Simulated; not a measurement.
**What other settings do to the phonons of (TiC)1(HfN)2 [001] superlattice, started as rocksalt type**

Wanted: the effect of changed and faulty phonon settings on (TiC)1(HfN)2 [001] superlattice, started as rocksalt type.

Method: DFT PBEsol, scalar-relativistic, plane waves, PAW.

The structure was built from a prototype and need not be the compound's stable phase.

### Step 1. The structure

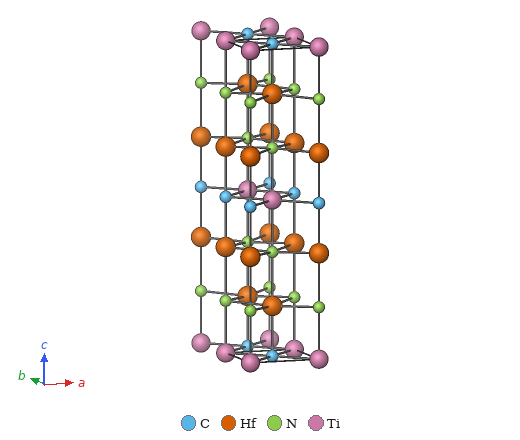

The cell as given, slightly off an axis (carbon blue, hafnium orange, nitrogen green, titanium pink). 1×2×1 cells are drawn. This picture shows the conventional cell, with its axes. Some periodic images of atoms are drawn too.

As a file:

```cif
data_structure
_symmetry_space_group_name_H-M 'P 1'
_symmetry_Int_Tables_number 1
_cell_length_a 3.1288
_cell_length_b 3.1288
_cell_length_c 7.1241
_cell_angle_alpha 102.685
_cell_angle_beta 77.315
_cell_angle_gamma 90.000
_cell_volume 66.29
loop_
_atom_site_label
_atom_site_type_symbol
_atom_site_fract_x
_atom_site_fract_y
_atom_site_fract_z
_atom_site_occupancy
C1 C 0.50000 0.50000 0.00000 1
Hf2 Hf 0.33937 0.66063 0.32127 1
Hf3 Hf 0.66063 0.33937 0.67873 1
N4 N 0.83332 0.16668 0.33337 1
N5 N 0.16668 0.83332 0.66663 1
Ti6 Ti 0.00000 0.00000 0.00000 1
```

### Step 2. Zone-centre response

The cell comes from relaxations at this level that are not shown. The zone centre is the only wavevector solved here; it holds the modes that light can see, as far as symmetry allows. No field response is asked, since the mesh shows no gap.

Contents of input.yaml:

```yaml
crystal:
  lattice:
    - [2.2123622775, 2.2123622775, 0.0]
    - [-2.2123622775, 2.2123622775, 0.0]
    - [2.2123622775, 0.0, 6.7718568458]
  atoms:
    - { symbol: C, position: [0.5, 0.5, 0.0] }
    - { symbol: Hf, position: [0.339366955, 0.660633045, 0.32126609] }
    - { symbol: Hf, position: [0.660633045, 0.339366955, 0.67873391] }
    - { symbol: "N", position: [0.8333165045, 0.1666834955, 0.333366991] }
    - { symbol: "N", position: [0.1666834955, 0.8333165045, 0.666633009] }
    - { symbol: Ti, position: [0.0, 0.0, 0.0] }
kpoints:
  mp_grid: { grid: [12, 12, 12] }
hamiltonian:
  xc: pbesol
scf:
  occupations: { method: methfessel_paxton, width: 0.2 }
output:
  eigenvalues: true
phonons:
  method: dfpt
```

Started as:

```bash
$ dft run input.yaml --threads 8 --pin off --max-ram 14336MiB --backend cpu --events-out ev --progress --plain --runs-dir out
```

Numbers of over 12 decimals in the logs are rounded to 6 here.

What it wrote:

```text
Warning: crystal.symmetry: narrowed to the stabiliser of the run's FFT grids — unitary ops 16 → 4. A phonons.method: dfpt run fills in the rows of the dynamical matrix that it does not solve by its symmetry operations, which is exact only for operations that map its FFT grids onto themselves: filled in by any other, the frequencies could depend on the order in which like atoms are typed, or, by more than the grids' own error, on where the crystal sits among the grids' points. Excluded: 12 operations. The run can therefore solve more perturbations, solve them on more k-points, or both, and cost more. [rest of the remark cut]
Engine: dft, aarch64-unknown-linux-gnu
Pseudopotentials: kind: paw
Pseudopotential: C, paw, valence charge 4, recommended cutoff 420 eV (normal), C.paw
Pseudopotential: Hf, paw, valence charge 26, recommended cutoff 420 eV (normal), Hf.paw
Pseudopotential: N, paw, valence charge 5, recommended cutoff 420 eV (normal), N.paw
Pseudopotential: Ti, paw, valence charge 12, recommended cutoff 420 eV (normal), Ti.paw
Functional definition: PBEsol
  exchange = pbesol_x
  correlation = pbesol_c
Crystal: 6 atoms, lattice volume = 66.290 Å³
Basis set: ecut = 420 eV, 1291 PW (Γ), exchange–correlation on 48×48×96 points (8 copies of the dense FFT grid, shifted against one another)
Bands: 47, of which v1, the nominal top of the filled ones, is band 39 counted from 1 (38 counted from 0)
Symmetry: 16 space group operations
k-points: 476 of 1728 (irreducible under 2 space group operations, time reversal used)
Non-local potential: C, projectors of the file, l = 0: 2, l = 1: 2, l = 2: 1
Non-local potential: Hf, projectors of the file, l = 0: 3, l = 1: 2, l = 2: 2, l = 3: 3
Non-local potential: N, projectors of the file, l = 0: 2, l = 1: 2, l = 2: 1
Non-local potential: Ti, projectors of the file, l = 0: 3, l = 1: 2, l = 2: 3, l = 3: 1
PAW form: soft (Blöchl's): semilocal exchange-correlation on the pseudo side does not see the compensation charge
PAW frozen core: C, regenerated for the run's functional, and the local potential with it (the file was generated under x = pbe(κ = 0.804, μ = 0.219515), c = pbe(β = 0.066725))
PAW frozen core: Hf, regenerated for the run's functional, and the local potential with it (the file was generated under x = pbe(κ = 0.804, μ = 0.219515), c = pbe(β = 0.066725))
PAW frozen core: N, regenerated for the run's functional, and the local potential with it (the file was generated under x = pbe(κ = 0.804, μ = 0.219515), c = pbe(β = 0.066725))
PAW frozen core: Ti, regenerated for the run's functional, and the local potential with it (the file was generated under x = pbe(κ = 0.804, μ = 0.219515), c = pbe(β = 0.066725))
PAW one-centre angular grid: C, 110 points (default); XC on 64 Gauss nodes
PAW one-centre angular grid: Hf, 590 points (default); XC on 64 Gauss nodes
PAW one-centre angular grid: N, 110 points (default); XC on 64 Gauss nodes
PAW one-centre angular grid: Ti, 590 points (default); XC on 64 Gauss nodes
Initial density: superposition of atomic densities (neutral atoms: chi_scale 0, normalization atom), corrected by the library's trained network
Initial wavefunctions: pseudopotential atomic-orbital guess
Functional: x = pbesol(κ = 0.804, μ = 0.123457), c = pbesol(β = 0.046)
SCF iter   1: F=—  HF=-34683.243130 eV  |F-HF|=—  |Δ(HF+E_count)|=         —  Δρ=1.21e-2  dr2=9.85e-2  ethr=1.77e-3  ⟨swp⟩=4.6  Hψ=66661  notcnv=0
preconditioner: auto → Kerker (q_TF=auto, 2.803 Å⁻¹)  [metal: Δε(μ)=0.026 eV  Ē_g=17.568 eV  σ=0.200 eV  W_gap=0.11  n_scr=22 (ndim 8)  ℏωp=38.7 eV  f_vac=0.000  D(μ)=1.52/eV (n_scr^D=4)]
SCF iter   2: F=—  HF=-34683.221377 eV  |F-HF|=—  |Δ(HF+E_count)|=   2.18e-2  S|Δr|=    0.00e0  Δρ=5.28e-3  dr2=2.06e-2  ethr=1.26e-4  ⟨swp⟩=1.9  Hψ=27344  notcnv=0
SCF iter   3: F=—  HF=-34683.216268 eV  |F-HF|=—  |Δ(HF+E_count)|=   5.11e-3  S|Δr|=    0.00e0  Δρ=9.52e-4  dr2=6.87e-4  ethr=2.65e-5  ⟨swp⟩=2.0  Hψ=34301  notcnv=0
SCF iter   4: F=—  HF=-34683.216248 eV  |F-HF|=—  |Δ(HF+E_count)|=   2.06e-5  S|Δr|=    0.00e0  Δρ=3.81e-4  dr2=1.84e-4  ethr=8.81e-7  ⟨swp⟩=2.1  Hψ=37160  notcnv=0
SCF iter   5: F=—  HF=-34683.216097 eV  |F-HF|=—  |Δ(HF+E_count)|=   1.50e-4  S|Δr|=    0.00e0  Δρ=1.69e-4  dr2=7.22e-5  ethr=2.36e-7  ⟨swp⟩=2.0  Hψ=40010  notcnv=0
SCF iter   6: F=—  HF=-34683.216090 eV  |F-HF|=—  |Δ(HF+E_count)|=   7.64e-6  S|Δr|=    0.00e0  Δρ=5.20e-5  dr2=6.25e-6  ethr=9.25e-8  ⟨swp⟩=2.0  Hψ=25950  notcnv=0
SCF iter   7: F=—  HF=-34683.216089 eV  |F-HF|=—  |Δ(HF+E_count)|=   3.59e-7  S|Δr|=    0.00e0  Δρ=1.75e-5  dr2=7.65e-7  ethr=8.01e-9  ⟨swp⟩=2.0  Hψ=26308  notcnv=0
SCF iter   8: F=—  HF=-34683.216089 eV  |F-HF|=—  |Δ(HF+E_count)|=   1.44e-7  S|Δr|=    0.00e0  Δρ=4.61e-6  dr2=3.16e-8  ethr=9.81e-10  ⟨swp⟩=2.2  Hψ=33690  notcnv=0
SCF iter   9: F=—  HF=-34683.216089 eV  |F-HF|=—  |Δ(HF+E_count)|=   2.76e-9  S|Δr|=    0.00e0  Δρ=1.56e-6  dr2=3.04e-9  ethr=4.06e-11  ⟨swp⟩=2.2  Hψ=35812  notcnv=0
SCF iter  10: F=—  HF=-34683.216089 eV  |F-HF|=—  |Δ(HF+E_count)|=  7.49e-10  S|Δr|=    0.00e0  Δρ=3.62e-7  dr2=1.12e-10  ethr=3.89e-12  ⟨swp⟩=2.0  Hψ=36312  notcnv=0
SCF iter  11: F=—  HF=-34683.216089 eV  |F-HF|=—  |Δ(HF+E_count)|=  7.28e-12  S|Δr|=    0.00e0  Δρ=1.12e-7  dr2=8.07e-12  ethr=1.00e-12  ⟨swp⟩=9.5  Hψ=129622  notcnv=0
SCF iter  12: F=-34683.216089 eV  HF=-34683.216089 eV  |F-HF|=7.28e-12  |Δ(HF+E_count)|=  2.18e-11  S|Δr|=    0.00e0  Δρ=4.41e-8  dr2=1.53e-12  ethr=1.00e-12  ⟨swp⟩=5.9  Hψ=103873  notcnv=0
SCF 1 converged in 12 iterations: F = -34683.216089 eV  dr2 = 1.53e-12
  greatest PAW one-centre occupation: 0.999 electrons in one spin orbital (limit 2), on the Ti atom at site 5 (counted from 0), in its partial waves of l = 0
DFPT response loops at Γ: preconditioner auto → Kerker (q_TF=auto, 2.803 Å⁻¹) (partly filled bands, converged f_vac=0.000); β = 1.00, the filter's whole step (`scf.mixing.beta` (0.50) is not read by the response loops under this deck's `scf.mixing.preconditioner`; to damp them name `kerker` or `kerker_dos`, under which they read `scf.mixing.beta`, and type it under 1.00, their step now; both keys bind the ground state too); Broyden in place of MSR1
SCF converged after 12 iterations
Stability not checked: this state was not tested for a lower state beside it, because cold or Methfessel-Paxton smearing, or corrected tetrahedra, fill the levels in a way that the test cannot read (fill_not_monotonic; see scf.lower_state_search)
Free energy (F): -34683.216089 eV
Harris-Foulkes:  -34683.216089 eV  (|F-HF|=7.28e-12)
Internal energy: -34683.217725 eV  (E = F + TS)
E sigma→0 (E₀):  -34683.216498 eV
Entropy (-TS):   0.001636 eV (0.273 meV/atom)
Fermi energy:    20.951883 eV
--- Per-component energies (eV) ---
  E_band       = 187.892930
  E_kinetic    = 1477.416889
  E_local      = -11249.280189  (includes V_loc(G=0)·N_el)
  E_nonlocal   = -2350.129952
  E_hartree    = 5280.026768
  E_xc         = -864.887077
  E_vxc        = -873.037368  (∫ρ·V_xc dr)
  E_paw        = -14977.418458  (= ΣΔE_a)
  E_vpaw       = 2622.869760  (= ΣTr[D̂ρ^β])
  E_aug_tail   = 0.000314  (compensation charges beyond the density's cutoff)
  E_ewald      = -12001.664885
  E_core_change = 2.718866  (= ΣΔE_core)
  E_smearing   = 0.001636  (= −TS)
  E_closure    = 0.000000  (closes the sum)
  Σ components = -34683.216089   (vs F -34683.216089, Δ=0.00e0)
--- Band table (eV; the first three rows and the last of 476) ---
  k-point 0: bands = [... 35 lower, 18.2680, 18.5019, 19.5245, 20.2540, 20.2540, 20.7430, 20.8862, 20.8862, ... 4 higher]
  k-point 1: bands = [... 35 lower, 18.2603, 18.5897, 19.3257, 20.1896, 20.1896, 20.7128, 20.9813, 20.9813, ... 4 higher]
  k-point 2: bands = [... 35 lower, 18.2373, 18.7687, 18.8593, 20.0663, 20.0663, 20.6254, 21.1901, 21.1901, ... 4 higher]
  k-point 475: bands = [... 35 lower, 16.7607, 17.9297, 18.3132, 18.9945, 20.0964, 21.9555, 23.3715, 23.3906, ... 4 higher]
--- Phonons (Γ-DFPT): 12 representative perturbations + reference, on 476 of 1728 k-points (Σ response iterations 43) ---
  ASR residual: 6.036e-5 → 0.000e0 eV/Å²; symmetrization residual: 4.330e-6 eV/Å²
  The last average, over the group as it would stand without the narrowing to the FFT grids, took up to 9.690e-6 eV/Å² of the zone centre's force constants
  ASR residual per site (eV/Å²): 2.57e-5 1.66e-5 1.66e-5 2.27e-5 2.27e-5 6.04e-5
  Γ frequencies (cm⁻¹): 0.00 0.00 0.00 125.09 125.09 173.57 214.15 214.15 248.02 437.16 456.15 504.46 504.46 525.72 525.72 539.72 539.72 687.84
  non-analytic LO–TO correction: not included (Born effective charges unavailable; polar crystals: no LO–TO splitting at Γ)
```

The job ended after 5.8 min (8 threads of Arm Neoverse V1, shared host; peak memory 5 GiB).

Reading the cycles: dr2 is the Hartree energy of the density residual (eV), the measure of convergence; HF is the Harris–Foulkes estimate of the energy, which meets the free energy F at convergence.

Numbers from this step:

* volume per atom: 11.05 Å³
* gap on the k-mesh: 0 eV
* sum-rule residual before enforcement: 6.04e-5 eV/Å²
* point group: 4/mmm
* highest optical mode at the zone centre (no LO-TO term): 687.8 cm⁻¹
* lowest optical zone-centre mode: 125.1 cm⁻¹

Patterns of degenerate modes are one choice out of their space. Modes at Γ, with each element's share of the kinetic energy:

```csv
mode,frequency (cm⁻¹),symmetry,C %,Hf %,N %,Ti %
1,0.0,acoustic,3,80,6,11
2,0.0,acoustic,3,80,6,11
3,0.0,acoustic,3,80,6,11
4,125.1,Eg,0,96,4,0
5,125.1,Eg,0,96,4,0
6,173.6,A1g,0,100,0,0
7,214.2,Eu,9,14,0,77
8,214.2,Eu,9,14,0,77
9,248.0,A2u,0,13,0,87
10,437.2,A2u,1,6,92,2
11,456.1,A1g,0,0,100,0
12,504.5,Eu,78,0,14,8
13,504.5,Eu,78,0,14,8
14,525.7,Eu,10,5,80,4
15,525.7,Eu,10,5,80,4
16,539.7,Eg,0,4,96,0
17,539.7,Eg,0,4,96,0
18,687.8,A2u,97,2,1,0
```

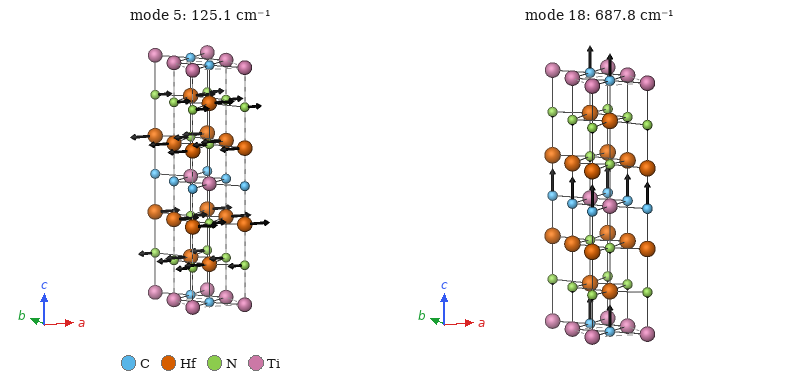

Displacement patterns of modes 5 and 18 at Γ; arrows are exaggerated. 1×2×1 conventional cells are drawn. Some periodic images of atoms are drawn too.

Before it was imposed, the acoustic sum rule was missed by 6.0e-5 eV/Å². Small misses are needed for a sound result but don't prove that mesh and cutoff are converged. The lowest optical mode is real, 125 cm⁻¹.

### Step 3. Test: a larger cell

The change under test: a larger cell. A larger cell should soften most modes. Against the base run the input also has a 2×2×2 q mesh and a cap on SCF iterations.

Edit input.yaml of step 2 so:

```diff
@@ -2,5 +2,5 @@
   lattice:
-    - [2.2123622775, 2.2123622775, 0.0]
-    - [-2.2123622775, 2.2123622775, 0.0]
-    - [2.2123622775, 0.0, 6.7718568458]
+    - [2.3451040141, 2.3451040141, 0.0]
+    - [-2.3451040141, 2.3451040141, 0.0]
+    - [2.3451040141, 0.0, 7.1781682566]
   atoms:
@@ -18,2 +18,3 @@
   occupations: { method: methfessel_paxton, width: 0.2 }
+  max_iter: 70
 output:
@@ -22 +23,10 @@
   method: dfpt
+  qmesh: [2, 2, 2]
+  temperatures: { t_max: 1000, t_step: 50 }
+  qpath:
+    path:
+      - [[0.0, 0.0, 0.0], [0.5, 0.5, 0.0], [0.5, 0.5, 0.25], [0.5, 0.0, 0.5], [0.0, 0.0, 0.0], [0.0, 0.0, 0.5], [0.47331686, 0.0, 0.73665843]]
+      - [[0.52668314, 0.0, 0.26334157], [0.0, 0.0, 0.0]]
+      - [[0.5, 0.5, 0.0], [0.52668314, 0.47331686, 0.02668314]]
+      - [[0.47331686, 0.47331686, 0.5], [0.0, 0.0, 0.5]]
+    npoints: 10
```

What it wrote:

```text
Warning: phonons: the dynamical matrix that this run interpolates holds no multipole term above the dipole-dipole one, and a site of this crystal is no centre of inversion, so its interpolated transverse optical and acoustic branches and sound speeds can stay off near Gamma, and the density of states and the thermodynamics with them. What a run solves at a wave vector of phonons.qpoints, Gamma apart, where the deck admits one, is free of this, and under fd what a larger phonons.supercell samples
Warning: crystal.symmetry: narrowed to the stabiliser of the run's FFT grids — unitary ops 16 → 4. A phonons.method: dfpt run fills in the rows of the dynamical matrix that it does not solve by its symmetry operations, which is exact only for operations that map its FFT grids onto themselves: filled in by any other, the frequencies could depend on the order in which like atoms are typed, or, by more than the grids' own error, on where the crystal sits among the grids' points. Excluded: 12 operations. The run can therefore solve more perturbations, solve them on more k-points, or both, and cost more. [rest of the remark cut]
Engine: dft, aarch64-unknown-linux-gnu
Pseudopotentials: kind: paw
Pseudopotential: C, paw, valence charge 4, recommended cutoff 420 eV (normal), C.paw
Pseudopotential: Hf, paw, valence charge 26, recommended cutoff 420 eV (normal), Hf.paw
Pseudopotential: N, paw, valence charge 5, recommended cutoff 420 eV (normal), N.paw
Pseudopotential: Ti, paw, valence charge 12, recommended cutoff 420 eV (normal), Ti.paw
Functional definition: PBEsol
  exchange = pbesol_x
  correlation = pbesol_c
Crystal: 6 atoms, lattice volume = 78.953 Å³
Basis set: ecut = 420 eV, 1555 PW (Γ), exchange–correlation on 48×48×108 points (8 copies of the dense FFT grid, shifted against one another)
Bands: 47, of which v1, the nominal top of the filled ones, is band 39 counted from 1 (38 counted from 0)
Symmetry: 16 space group operations
k-points: 476 of 1728 (irreducible under 4 space group operations)
Non-local potential: C, projectors of the file, l = 0: 2, l = 1: 2, l = 2: 1
Non-local potential: Hf, projectors of the file, l = 0: 3, l = 1: 2, l = 2: 2, l = 3: 3
Non-local potential: N, projectors of the file, l = 0: 2, l = 1: 2, l = 2: 1
Non-local potential: Ti, projectors of the file, l = 0: 3, l = 1: 2, l = 2: 3, l = 3: 1
PAW form: soft (Blöchl's): semilocal exchange-correlation on the pseudo side does not see the compensation charge
PAW frozen core: C, regenerated for the run's functional, and the local potential with it (the file was generated under x = pbe(κ = 0.804, μ = 0.219515), c = pbe(β = 0.066725))
PAW frozen core: Hf, regenerated for the run's functional, and the local potential with it (the file was generated under x = pbe(κ = 0.804, μ = 0.219515), c = pbe(β = 0.066725))
[...]
SCF iter   2: F=—  HF=-34681.692785 eV  |F-HF|=—  |Δ(HF+E_count)|=   2.15e-2  S|Δr|=    0.00e0  Δρ=4.87e-3  dr2=3.07e-2  ethr=1.70e-4  ⟨swp⟩=1.1  Hψ=26293  notcnv=0
SCF iter   3: F=—  HF=-34681.687805 eV  |F-HF|=—  |Δ(HF+E_count)|=   4.98e-3  S|Δr|=    0.00e0  Δρ=9.40e-4  dr2=1.12e-3  ethr=3.93e-5  ⟨swp⟩=2.0  Hψ=32655  notcnv=0
SCF iter   4: F=—  HF=-34681.687810 eV  |F-HF|=—  |Δ(HF+E_count)|=   4.66e-6  S|Δr|=    0.00e0  Δρ=3.51e-4  dr2=1.53e-4  ethr=1.43e-6  ⟨swp⟩=2.0  Hψ=33694  notcnv=0
SCF iter   5: F=—  HF=-34681.687635 eV  |F-HF|=—  |Δ(HF+E_count)|=   1.75e-4  S|Δr|=    0.00e0  Δρ=1.56e-4  dr2=2.01e-5  ethr=1.96e-7  ⟨swp⟩=2.0  Hψ=40163  notcnv=0
SCF iter   6: F=—  HF=-34681.687636 eV  |F-HF|=—  |Δ(HF+E_count)|=   1.59e-6  S|Δr|=    0.00e0  Δρ=6.28e-5  dr2=3.64e-6  ethr=2.57e-8  ⟨swp⟩=2.0  Hψ=34445  notcnv=0
SCF iter   7: F=—  HF=-34681.687634 eV  |F-HF|=—  |Δ(HF+E_count)|=   1.96e-6  S|Δr|=    0.00e0  Δρ=1.16e-5  dr2=1.79e-7  ethr=4.67e-9  ⟨swp⟩=2.0  Hψ=34409  notcnv=0  defer=12
SCF iter   8: F=—  HF=-34681.687634 eV  |F-HF|=—  |Δ(HF+E_count)|=   2.77e-8  S|Δr|=    0.00e0  Δρ=3.30e-6  dr2=1.39e-8  ethr=2.29e-10  ⟨swp⟩=2.0  Hψ=32645  notcnv=0  defer=12
SCF iter   9: F=—  HF=-34681.687634 eV  |F-HF|=—  |Δ(HF+E_count)|=   2.08e-9  S|Δr|=    0.00e0  Δρ=9.05e-7  dr2=2.37e-9  ethr=1.78e-11  ⟨swp⟩=2.1  Hψ=27777  notcnv=0  defer=12
SCF iter  10: F=—  HF=-34681.687634 eV  |F-HF|=—  |Δ(HF+E_count)|=  1.89e-10  S|Δr|=    0.00e0  Δρ=2.86e-7  dr2=3.68e-10  ethr=3.04e-12  ⟨swp⟩=2.4  Hψ=31974  notcnv=0  defer=12
SCF iter  11: F=—  HF=-34681.687634 eV  |F-HF|=—  |Δ(HF+E_count)|=  5.82e-11  S|Δr|=    0.00e0  Δρ=1.17e-7  dr2=4.42e-11  ethr=1.00e-12  ⟨swp⟩=1.1  Hψ=21597  notcnv=0  defer=12
SCF iter  12: F=-34681.687634 eV  HF=-34681.687634 eV  |F-HF|=0.00e0  |Δ(HF+E_count)|=  1.46e-11  S|Δr|=    0.00e0  Δρ=4.21e-8  dr2=1.99e-12  ethr=1.00e-12  ⟨swp⟩=9.2  Hψ=107240  notcnv=0
the search or the solves at the SCF's close seem to have found levels that the self-consistency loop had missed (the run counts 2). By its estimate they hold under 1e-12 electrons; where the run keeps them, the occupations were computed again with them
SCF 1 converged in 12 iterations: F = -34681.687634 eV  dr2 = 1.99e-12
[...]
Symmetry: 4 space group operations
k-points: 476 of 1728
[...]
eigensolver tolerance schedule: the retry pair's looser diagonalisation over-reported the residual by 237806.01 of it (diagonalisation noise at an unbounded share of the residual, at the tolerance the schedule requests for it); recorded, not acted on — ethr = c·dr2/N_el stays at c = 1.0e-1
[...]
SCF 2 converged in 4 iterations: F = -34681.687634 eV  dr2 = 3.35e-12
phonons: the bands overlap, so this run is a metal and interpolates without the dipole-dipole term. If the crystal is really an insulator or semiconductor, its LO-TO splitting is missing
NSCF: frozen V_eff on 163 k-points
NSCF: frozen V_eff on 476 k-points
DFPT response loops at q = (0, 0, 0) (fractional): preconditioner auto → Kerker (q_TF=auto, 2.723 Å⁻¹) (partly filled bands, converged f_vac=0.000); β = 1.00, the filter's whole step (`scf.mixing.beta` (0.50) is not read by the response loops under this deck's `scf.mixing.preconditioner`; to damp them name `kerker` or `kerker_dos`, under which they read `scf.mixing.beta`, and type it under 1.00, their step now; both keys bind the ground state too); Broyden in place of MSR1
NSCF: frozen V_eff on 952 k-points
DFPT response loops at q = (0, 0, -0.5) (fractional): mixed as the last ones told, above
```

It took 7.3 min on 8 threads; peak memory 4.5 GiB.

The run was cut off at the time limit after its SCF cycle had converged; no result of it is taken.

The program's message: “Warning: render”

The fault put into the input: a cell 6 % too long on each side.

(Continued in part 2 of 2.)

[Logs are printed without paths, hosts, clocks, repeated set-up lines and the standing remarks that a program may print on its own settings, such as how far it seeks lower states.]

[Hosts, paths, dates, database ids (printed as entryN), source tags and the programs' standing remarks are cut or masked in the printed files.]
